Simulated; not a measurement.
**The complex V_N-Be_Ga in GaN (F-43m) at charge +2**

Wanted: the geometry of V_N-Be_Ga at charge +2 in GaN (F-43m), and the states that it brings. We take a cell of 54 host atoms with 1 site emptied and Be put on another atom's site.

Main program and level: unnamed code; plane-wave PAW DFT, r2SCAN; relaxation of all atoms of a supercell at fixed charge in a uniform background; PAW set soft_1.

## (1) Starting point

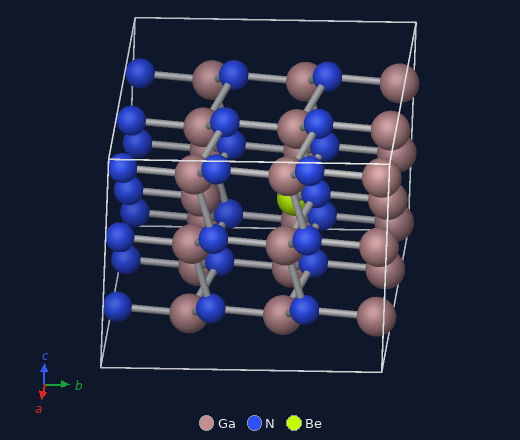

Start, viewed slightly off an axis; gallium pink, nitrogen blue, beryllium green.

The cell holds 53 atoms: 26 Ga, 26 N and 1 Be. Cell: a = 9.542 Å, b = 9.542 Å, c = 9.542 Å, α = 60.0°, β = 60.0°, γ = 60.0°. It derives from GaN (space group F-43m). Nearest the centre at fractional (0.375, 0.542, 0.375): Be32 at 0.97 Å, N33 at 2.45 Å, N16 at 2.45 Å, N31 at 2.45 Å, Ga44 at 2.45 Å, Ga28 at 2.45 Å, Ga27 at 2.45 Å, Ga34 at 3.33 Å. The cell carries charge +2.

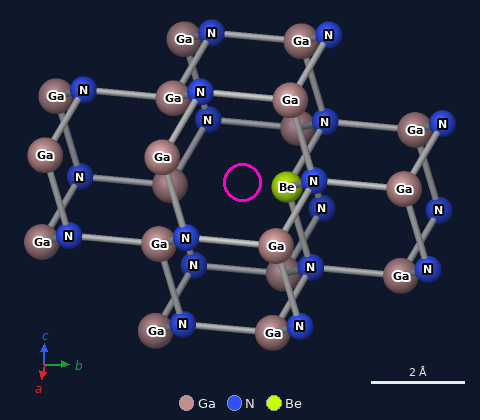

The atoms within 5 Å of the centre. A ring marks the centre wherever it is empty.

As a file:

```xyz
53
Lattice="0.0000 6.7473 6.7473 6.7473 0.0000 6.7473 6.7473 6.7473 0.0000" Properties=species:S:1:pos:R:3 pbc="T T T"
Ga    0.0000    0.0000    0.0000
N     1.1245    1.1245    1.1245
Ga    2.2491    2.2491    0.0000
N     3.3736    3.3736    1.1245
Ga    4.4982    4.4982    0.0000
N     5.6227    5.6227    1.1245
Ga    2.2491    0.0000    2.2491
N     3.3736    1.1245    3.3736
Ga    4.4982    2.2491    2.2491
N     5.6227    3.3736    3.3736
Ga    6.7473    4.4982    2.2491
N     7.8718    5.6227    3.3736
Ga    4.4982    0.0000    4.4982
N     5.6227    1.1245    5.6227
Ga    6.7473    2.2491    4.4982
N     7.8718    3.3736    5.6227
Ga    8.9964    4.4982    4.4982
N    10.1209    5.6227    5.6227
Ga    0.0000    2.2491    2.2491
N     1.1245    3.3736    3.3736
Ga    2.2491    4.4982    2.2491
N     3.3736    5.6227    3.3736
Ga    4.4982    6.7473    2.2491
N     5.6227    7.8718    3.3736
Ga    2.2491    2.2491    4.4982
N     3.3736    3.3736    5.6227
Ga    4.4982    4.4982    4.4982
Ga    6.7473    6.7473    4.4982
N     7.8718    7.8718    5.6227
Ga    4.4982    2.2491    6.7473
N     5.6227    3.3736    7.8718
Be    6.7473    4.4982    6.7473
N     7.8718    5.6227    7.8718
Ga    8.9964    6.7473    6.7473
N    10.1209    7.8718    7.8718
Ga    0.0000    4.4982    4.4982
N     1.1245    5.6227    5.6227
Ga    2.2491    6.7473    4.4982
N     3.3736    7.8718    5.6227
Ga    4.4982    8.9964    4.4982
N     5.6227   10.1209    5.6227
Ga    2.2491    4.4982    6.7473
N     3.3736    5.6227    7.8718
Ga    4.4982    6.7473    6.7473
N     5.6227    7.8718    7.8718
Ga    6.7473    8.9964    6.7473
N     7.8718   10.1209    7.8718
Ga    4.4982    4.4982    8.9964
N     5.6227    5.6227   10.1209
Ga    6.7473    6.7473    8.9964
N     7.8718    7.8718   10.1209
Ga    8.9964    8.9964    8.9964
N    10.1209   10.1209   10.1209
```

Screening for the image-charge correction: ε∞ = 6.00, ε0 = 10.56, computed on the host (DFPT, PBEsol, on the r2SCAN cell), and a cell off the functional's own equilibrium shifts the ionic part.

The cell's shortest repeat is 9.5 Å.

## (2) Geometry, r2SCAN

Random displacements of about 0.05 Å break the site symmetry at the start, so that the relaxation can reach a distorted minimum if there is one. Forces are taken on a 2×2×2 shifted mesh. The cell holds 2 electrons fewer than the neutral one, with a uniform background that keeps it neutral on the whole.

The input, qp2.relax/input.yaml:

```yaml
crystal:
  lattice:
    - [0.0, 2.24909694, 2.24909694]
    - [2.24909694, 0.0, 2.24909694]
    - [2.24909694, 2.24909694, 0.0]
  atoms:
    - { symbol: Ga, position: [0.0, 0.0, 0.0] }
    - { symbol: "N", position: [0.25, 0.25, 0.25] }
  supercell: [3, 3, 3]
  defects: [{ vacancy: 27 }, { substitution: { at: 32, symbol: Be } }]
total_charge: 2
basis:
  ecutwfc: 500
  xc_grid: 2
hamiltonian:
  xc: r2scan
  pseudopotentials: { kind: paw, paw: { folder: soft_1 } }
kpoints:
  mp_grid: { grid: [2, 2, 2], shift: [0.5, 0.5, 0.5] }
scf:
  occupations: { method: fixed }
  max_iter: 100
output:
  forces: true
  charged_corrections:
    epsilon: 6.0
    static_epsilon: 10.56
    defect_position: [0.375, 0.541667, 0.375]
relax:
  f_tol: 0.02
  max_steps: 60
  random_displacement: { amplitude: 0.05, seed: 8911 }
checkpoint:
  write: "../qp2.relax.run"
  compress: false
  write_wavefunctions: false
  write_every: 100000
```

On the command line:

```
$ dft run input.yaml --threads 8 --pin off --max-ram 18841MiB --backend cpu --events-out ev --progress --plain --runs-dir out
```

Numbers of over 12 decimals in the logs are rounded to 6 here.

The log of the run:

```text
[... repeated set-up lines and file paths are left out, and long positions are rounded to six places ...]
Engine: dft, aarch64-unknown-linux-gnu
Pseudopotentials: kind: paw
Pseudopotential: Ga, paw, valence charge 13, recommended cutoff 500 eV (meta_gga), soft_1/Ga.paw
Pseudopotential: N, paw, valence charge 5, recommended cutoff 500 eV (meta_gga), soft_1/N.paw
Pseudopotential: Be, paw, valence charge 2, recommended cutoff 500 eV (meta_gga), soft_1/Be.paw
Functional definition: r2SCAN
  parameter k0 = 0.174
  parameter k1 = 0.065
  parameter a1 = 4.9479
  exchange = r2scan_x(k0 = k0, k1 = k1, a1 = a1)
  correlation = r2scan_c
Crystal: 53 atoms, lattice volume = 614.353 Å³
Basis set: ecut = 500 eV, 15593 PW (Γ), exchange–correlation on 144×144×144 points (8 copies of the dense FFT grid, shifted against one another)
Bands: 287, of which v1, the nominal top of the filled ones, is band 234 counted from 1 (233 counted from 0)
Symmetry: 1 space group operations
k-points: 4 of 8 (time reversal used)
Non-local potential: Ga, projectors of the file, l = 0: 2, l = 1: 2, l = 2: 3, l = 3: 1
Non-local potential: N, projectors of the file, l = 0: 2, l = 1: 2, l = 2: 1
Non-local potential: Be, projectors of the file, l = 0: 2, l = 1: 2, l = 2: 1
PAW form: soft (Blöchl's): semilocal exchange-correlation on the pseudo side does not see the compensation charge
PAW frozen core: Ga, regenerated for the run's functional (the file was generated under x = pbe(κ = 0.804, μ = 0.219515), c = pbe(β = 0.066725))
PAW frozen core: N, regenerated for the run's functional (the file was generated under x = pbe(κ = 0.804, μ = 0.219515), c = pbe(β = 0.066725))
PAW frozen core: Be, regenerated for the run's functional (the file was generated under x = pbe(κ = 0.804, μ = 0.219515), c = pbe(β = 0.066725))
PAW one-centre angular grid: Ga, 590 points (default); XC on 160 Gauss nodes
PAW one-centre angular grid: N, 302 points (default); XC on 160 Gauss nodes
PAW one-centre angular grid: Be, 302 points (default); XC on 224 Gauss nodes
Initial density: superposition of atomic densities (chi_scale 0.1, normalization cell, long waves kept (reshape's long-wave potential 0.20 eV rms))
Initial wavefunctions: pseudopotential atomic-orbital guess
Functional: x = r2scan, c = r2scan; τ floored in thin density (d = 2e-4 eV/Å³)
SCF iter   1: F=—  HF=-108711.396393 eV  |F-HF|=—  |Δ(HF+E_count)|=         —  Δρ=1.27e-1  dr2=8.00e1  dr2_τ=7.26e0  ethr=3.10e-3  ⟨swp⟩=4.0  Hψ=3011  notcnv=0  defer=197
preconditioner: auto → Resta (q_TF=auto, 2.607 Å⁻¹)  ε∞=4.3  [insulator: Δε(μ)=0.584 eV  Ē_g=17.977 eV  n_scr=168 (ndim 8)  ℏωp=32.4 eV  f_vac=0.000  ε∞_Penn≈4.3]
SCF iter   2: F=—  HF=-108693.587042 eV  |F-HF|=—  |Δ(HF+E_count)|=    1.78e1  Δρ=5.38e-2  dr2=1.04e1  dr2_τ=1.28e0  ethr=3.10e-3  ⟨swp⟩=3.0  Hψ=2205  notcnv=0  defer=204
SCF iter   3: F=—  HF=-108693.987369 eV  |F-HF|=—  |Δ(HF+E_count)|=   4.00e-1  Δρ=2.44e-2  dr2=3.73e0  dr2_τ=2.22e-1  ethr=2.23e-3  ⟨swp⟩=2.0  Hψ=1207  notcnv=0  defer=199
SCF iter   4: F=—  HF=-108693.738168 eV  |F-HF|=—  |Δ(HF+E_count)|=   2.49e-1  Δρ=1.12e-2  dr2=1.41e0  dr2_τ=1.18e-1  ethr=7.97e-4  ⟨swp⟩=2.0  Hψ=1584  notcnv=0  defer=204
SCF iter   5: F=—  HF=-108693.612075 eV  |F-HF|=—  |Δ(HF+E_count)|=   1.26e-1  Δρ=4.48e-3  dr2=1.08e-1  dr2_τ=4.79e-3  ethr=3.02e-4  ⟨swp⟩=2.0  Hψ=1224  notcnv=0  defer=204
SCF iter   6: F=—  HF=-108693.648344 eV  |F-HF|=—  |Δ(HF+E_count)|=   3.63e-2  Δρ=3.04e-3  dr2=7.29e-2  dr2_τ=6.64e-3  ethr=2.30e-5  ⟨swp⟩=3.0  Hψ=1853  notcnv=0  defer=204
SCF iter   7: F=—  HF=-108693.640654 eV  |F-HF|=—  |Δ(HF+E_count)|=   7.69e-3  Δρ=8.39e-4  dr2=8.63e-3  dr2_τ=2.92e-4  ethr=1.56e-5  ⟨swp⟩=2.0  Hψ=1821  notcnv=0  defer=204
SCF iter   8: F=—  HF=-108693.639910 eV  |F-HF|=—  |Δ(HF+E_count)|=   7.44e-4  Δρ=3.96e-4  dr2=1.48e-3  dr2_τ=8.54e-5  ethr=1.84e-6  ⟨swp⟩=2.0  Hψ=1210  notcnv=0  defer=204
SCF iter   9: F=—  HF=-108693.639915 eV  |F-HF|=—  |Δ(HF+E_count)|=   5.36e-6  Δρ=1.63e-4  dr2=1.81e-4  dr2_τ=1.76e-5  ethr=3.17e-7  ⟨swp⟩=2.0  Hψ=1797  notcnv=0  defer=204
SCF iter  10: F=—  HF=-108693.639946 eV  |F-HF|=—  |Δ(HF+E_count)|=   3.08e-5  Δρ=6.08e-5  dr2=2.20e-5  dr2_τ=2.17e-6  ethr=3.87e-8  ⟨swp⟩=2.0  Hψ=1802  notcnv=0  defer=204
SCF iter  11: F=—  HF=-108693.639951 eV  |F-HF|=—  |Δ(HF+E_count)|=   5.06e-6  Δρ=3.64e-5  dr2=1.10e-5  dr2_τ=1.18e-6  ethr=2.14e-9  ⟨swp⟩=3.0  Hψ=3036  notcnv=0
SCF iter  12: F=-108693.639949 eV  HF=-108693.639950 eV  |F-HF|=3.31e-7  |Δ(HF+E_count)|=   1.17e-6  Δρ=1.17e-5  dr2=8.76e-7  dr2_τ=9.71e-8  ethr=2.14e-9  ⟨swp⟩=3.0  Hψ=3034  notcnv=0
SCF 1 converged in 12 iterations: F = -108693.639949 eV  dr2 = 8.76e-7
  greatest PAW one-centre occupation: 0.994 electrons in one spin orbital (limit 2), on the Ga atom at site 49 (counted from 0), in its partial waves of l = 2
relax step   1: F+E_penalty+E_count = -108693.63994930 eV  Δ(F+E_penalty+E_count) = +0.000e0 eV  max|allowed force component| = 2.158e0 eV/Å  Δτ_max = 0.0000 Å  (12 SCF iters, dr2 threshold 1.00e-5 eV, accepted)
[...]
relax step   2: F+E_penalty+E_count = -108695.62326564 eV  Δ(F+E_penalty+E_count) = -1.983e0 eV  max|allowed force component| = 1.426e0 eV/Å  Δτ_max = 0.1981 Å  (7 SCF iters, dr2 threshold 1.00e-4 eV, accepted)
relax step   3: F+E_penalty+E_count = -108697.38365165 eV  Δ(F+E_penalty+E_count) = -1.760e0 eV  max|allowed force component| = 9.995e-1 eV/Å  Δτ_max = 0.1951 Å  (7 SCF iters, dr2 threshold 1.00e-4 eV, accepted)
relax step   4: F+E_penalty+E_count = -108697.75926329 eV  Δ(F+E_penalty+E_count) = -3.756e-1 eV  max|allowed force component| = 6.820e-1 eV/Å  Δτ_max = 0.1780 Å  (6 SCF iters, dr2 threshold 1.00e-4 eV, accepted)
relax step   5: F+E_penalty+E_count = -108697.85576081 eV  Δ(F+E_penalty+E_count) = -9.650e-2 eV  max|allowed force component| = 4.315e-1 eV/Å  Δτ_max = 0.1048 Å  (6 SCF iters, dr2 threshold 1.00e-4 eV, accepted)
relax step   6: F+E_penalty+E_count = -108697.89284914 eV  Δ(F+E_penalty+E_count) = -3.709e-2 eV  max|allowed force component| = 6.055e-2 eV/Å  Δτ_max = 0.0229 Å  (5 SCF iters, dr2 threshold 7.46e-5 eV, accepted)
[...]
relax step   7: F+E_penalty+E_count = -108697.89401753 eV  Δ(F+E_penalty+E_count) = -1.168e-3 eV  max|allowed force component| = 1.338e-2 eV/Å  Δτ_max = 0.0069 Å  (7 SCF iters, accepted)
NSCF: frozen V_eff on 4 k-points
the band table was solved once a step of the walk had ended and its energy, with any forces and stress, was formed, with the checks that follow a solve (4470 applications of the Hamiltonian). They found nothing against the state; [...]
iter 1 solved again at ethr=5.16e-12 eV; its pass at ethr=3.10e-3 eV (dr2=2.41e-8 eV) is discarded
SCF iter   1: F=—  HF=-108697.894018 eV  |F-HF|=—  |Δ(HF+E_count)|=         —  Δρ=1.95e-6  dr2=2.42e-8  dr2_τ=1.22e-9  ethr=5.16e-12  ⟨swp⟩=1.0  Hψ=3200  notcnv=0
SCF iter   2: F=-108697.894018 eV  HF=-108697.894018 eV  |F-HF|=1.44e-9  |Δ(HF+E_count)|=   1.06e-9  Δρ=1.03e-6  dr2=7.12e-9  dr2_τ=3.02e-10  ethr=5.16e-12  ⟨swp⟩=3.0  Hψ=3036  notcnv=0
SCF 8 converged in 2 iterations: F = -108697.894018 eV  dr2 = 7.12e-9
NSCF: frozen V_eff on 4 k-points
the band table was solved once a step of the walk had ended and its energy, with any forces and stress, was formed, with the checks that follow a solve (3469 applications of the Hamiltonian). They found nothing against the state; [...]
SCF converged after 2 iterations
Free energy (F): -108697.894018 eV
Harris-Foulkes:  -108697.894018 eV  (|F-HF|=1.44e-9)
Internal energy: -108697.894018 eV  (E = F + TS)
E sigma→0 (E₀):  -108697.894018 eV
Fermi energy:    8.975758 eV
--- Per-component energies (eV) ---
  E_band       = -573.990269
  E_kinetic    = 6240.123392
  E_local      = -39291.338486  (includes V_loc(G=0)·N_el)
  E_nonlocal   = -1382.667795
  E_hartree    = 24516.326651
  E_xc         = -3010.133692
  E_vxc        = -3632.721728  (∫ρ·V_xc dr)
  E_paw        = -55726.110443  (= ΣΔE_a)
  E_vpaw       = -11738.352575  (= ΣTr[D̂ρ^β])
  E_aug_tail   = 0.000535  (compensation charges beyond the density's cutoff)
  E_vtau       = 198.313266  (kinetic-family band-sum trace: ∫τ·v_τ [+ j·A + Jᵃ·Aᵃ] dr)
  E_ewald      = -40026.333768
  E_core_change = -17.760411  (= ΣΔE_core)
  E_smearing   = -0.000000  (= −TS)
  E_closure    = 0.000000  (closes the sum)
  E_deformation_potential = 35.282552  (in the stress; not in F)
  Σ components = -108697.894018   (vs F -108697.894018, Δ=0.00e0)
--- Forces (eV/Å), atoms counted from 1 ---
  atom   1  Ga     0.00062540     0.00115854     0.00001015
  atom   2  N     -0.00235992     0.00163136    -0.00079628
  [... 13 atoms left out ...]
  atom  16  N      0.00004426     0.00472425    -0.00971724
  [... 10 atoms left out ...]
  atom  27  Ga    -0.00260630    -0.01092737    -0.00417740
  atom  28  Ga     0.01005216     0.00260183    -0.00277626
  [... 2 atoms left out ...]
  atom  31  N     -0.00953997     0.00259460    -0.00274849
  atom  32  Be     0.00544639    -0.01054849     0.01004555
  atom  33  N      0.00003060     0.01035775    -0.00454440
  atom  34  Ga     0.00253002    -0.00434515    -0.00086708
  [... 9 atoms left out ...]
  atom  44  Ga    -0.00313301     0.00272113     0.00960469
  [... 3 atoms left out ...]
  atom  48  Ga     0.00173953     0.00136007     0.00587484
  [... 1 atom left out ...]
  atom  50  Ga    -0.00112288    -0.00284090     0.00387064
  [... 3 atoms left out ...]
  max |Σ_I F_I| component: 3.47e-3 eV/Å
--- Charged-cell corrections in eV (Makov–Payne, q = +2.000 e, ε = 10.560) ---
  F (periodic)     = -108697.894018  (uncorrected; the corrections below are reported, never added to it)
  E_corr1          = +0.926584  (monopole, q²α_M/2εL)
  F Makov-Payne    = -108696.967434  (F + E_corr1; no measured alignment; for a localised charge, not one spread in a band: unchecked)
  no potential alignment in this run, which stands beside a crystal: run the host's input off dft write-host-input, and read the two finished runs by dft place-levels (neither reads a slab, a wire or a sheet, whose cell leaves a vacuum)
--- Band table (eV) ---
  k-point 0: bands = ["-7.7064", "-7.3512", "-7.2726", "-7.1684", [... 279 left out ...] "18.4527", "18.4619", "18.6008", "18.7513"]
  k-point 1: bands = ["-7.5619", "-7.4335", "-7.3598", "-7.1693", [... 279 left out ...] "18.1418", "18.2951", "18.4910", "18.7790"]
  [... further k-points left out ...]
--- Relaxed structure (7 steps of the walk, 7 accepted, 0 SCFs on fresh bases) ---
  F+E_penalty+E_count = -108697.89401753 eV   max|allowed force component| = 1.338e-2 eV/Å
  atoms:
    - { symbol: Ga, position: [-2.7571249907510292e-5, 0.000319, -0.000422] }
    - { symbol: N, position: [0.082695, 0.086067, 0.082296] }
    [... 13 atoms left out ...]
    - { symbol: N, position: [0.101312, 0.745718, 0.410026] }
    [... 10 atoms left out ...]
    - { symbol: Ga, position: [0.318955, 0.316291, 0.318555] }
    - { symbol: Ga, position: [0.318942, 0.316267, 0.713305] }
    [... 2 atoms left out ...]
    - { symbol: N, position: [0.410426, 0.745709, 0.100951] }
    - { symbol: Be, position: [0.314371, 0.724572, 0.314054] }
    - { symbol: N, position: [0.410390, 0.745759, 0.409974] }
    - { symbol: Ga, position: [0.331412, 0.671430, 0.660596] }
    [... 9 atoms left out ...]
    - { symbol: Ga, position: [0.713703, 0.316264, 0.318552] }
    [... 3 atoms left out ...]
    - { symbol: Ga, position: [0.661004, 0.671399, 0.003642] }
    [... 1 atom left out ...]
    - { symbol: Ga, position: [0.660987, 0.671424, 0.331018] }
    [... 3 atoms left out ...]
```

It took 5.9 min on 8 threads of Arm Neoverse N1, shared host; peak memory 4.7 GiB; 46 min of CPU time.

The steps of the relaxation:

```csv
step,energy less that of the first step (eV),largest force component (eV/Å)
1,0.0000,2.1583
2,-1.9833,1.4264
3,-3.7437,0.9995
4,-4.1193,0.6820
5,-4.2158,0.4315
6,-4.2529,0.0605
7,-4.2541,0.0134
```

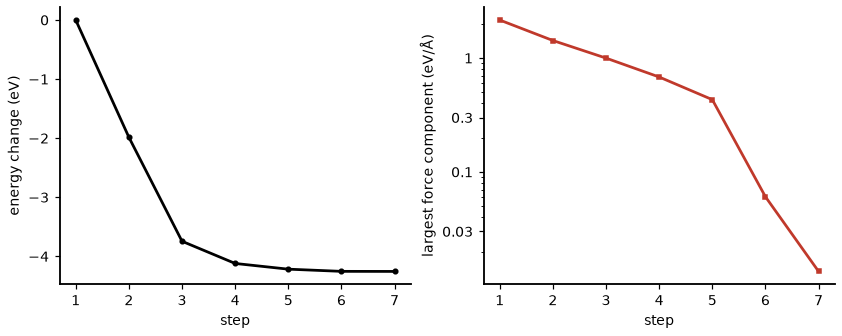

Energy and largest force along the relaxation.

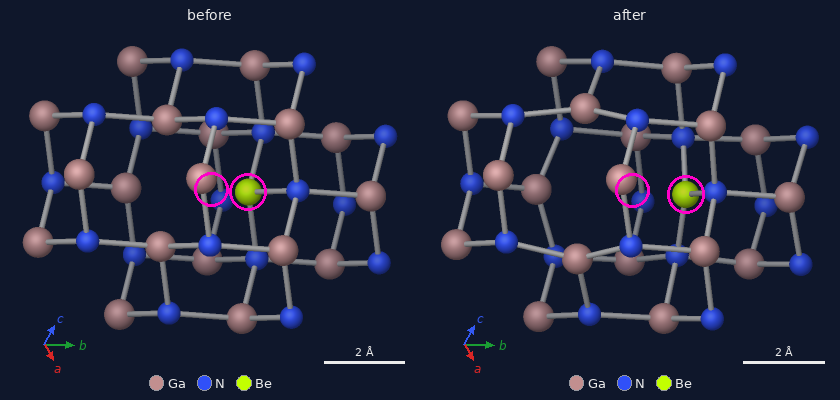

Before and after: the atoms that start within 5 Å of the centre. Be32, which moves most, is ringed if it is among them. A ring with no atom in it marks the empty centre.

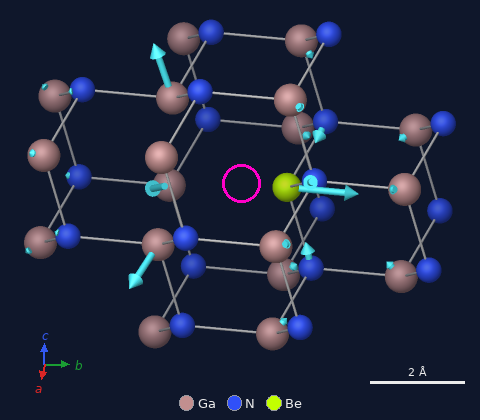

Displacements in the relaxation from the typed sites near the centre, exaggerated, the mean shift taken out; the longest in the cell stands for 0.45 Å. A ring marks the centre wherever it is empty.

The atoms that moved most (Å, from the sites as typed, ahead of the random displacement, the mean shift of all atoms taken out):

```csv
atom,dx,dy,dz,length
Be32,0.259,-0.260,0.259,0.449
Ga44,-0.216,0.216,0.198,0.364
Ga28,0.198,0.216,-0.216,0.364
Ga27,-0.216,-0.198,-0.216,0.364
N31,0.089,0.075,-0.075,0.138
N33,-0.075,-0.089,-0.075,0.138
N16,-0.075,0.075,0.089,0.138
Ga19,0.008,0.042,-0.042,0.060
```

The largest force component ends at 0.0134 eV/Å, within the tolerance of 0.02 eV/Å. The energy fell by 4.25 eV, counted from the randomly displaced start.

The atoms nearest to the centre after the run:

```csv
atom,distance (Å)
Be32,1.425
N16,2.327
N31,2.329
N33,2.332
Ga27,2.792
Ga28,2.795
Ga44,2.798
Ga15,3.290
Ga30,3.292
Ga17,3.292
Ga48,3.295
Ga34,3.295
Ga50,3.297
N10,3.307
N26,3.309
N12,3.309
```

## (3) Results

| Item | Value |
| --- | --- |
| charge | +2 |
| total moment | none, the run has no spin polarisation |
| energy gained in the first finished relaxation of this state as set up | 4.25 eV, from the randomly displaced start |
| largest displacement from the ideal sites | 0.45 Å |
| atoms nearest to the centre | Be 1.43, N 2.33, N 2.33, N 2.33, Ga 2.79, Ga 2.80, Ga 2.80 Å |

In words: At charge +2 the cell relaxes by 4.25 eV from its start (a figure that depends in part on that start) in its first finished relaxation; after the last one (r2SCAN) atoms stand up to 0.45 Å from the ideal sites. The energy fell by 4.254 eV from the randomly displaced start; against the sites as typed, Be32 ends farthest off, by 0.45 Å, once the mean shift is taken out. The character of the states at the filling edge was not obtained, because no run with that analysis finished for this charge. What this leaves open: r2SCAN makes the gap too small and tends to spread out bound carriers.

[Logs are printed without paths, hosts, clocks, repeated set-up lines and the standing remarks that a program may print on its own settings, such as how far it seeks lower states.]

[Hosts, paths, dates, database ids (printed as entryN), source tags and the programs' standing remarks are cut or masked in the printed files.]

[A defect's name tells the site on which it was built; relaxed atoms can leave that site.]

[For some hosts the program warned that the k-mesh of the response run may be too coarse for force constants and the static dielectric constant; such warnings are not shown here.]
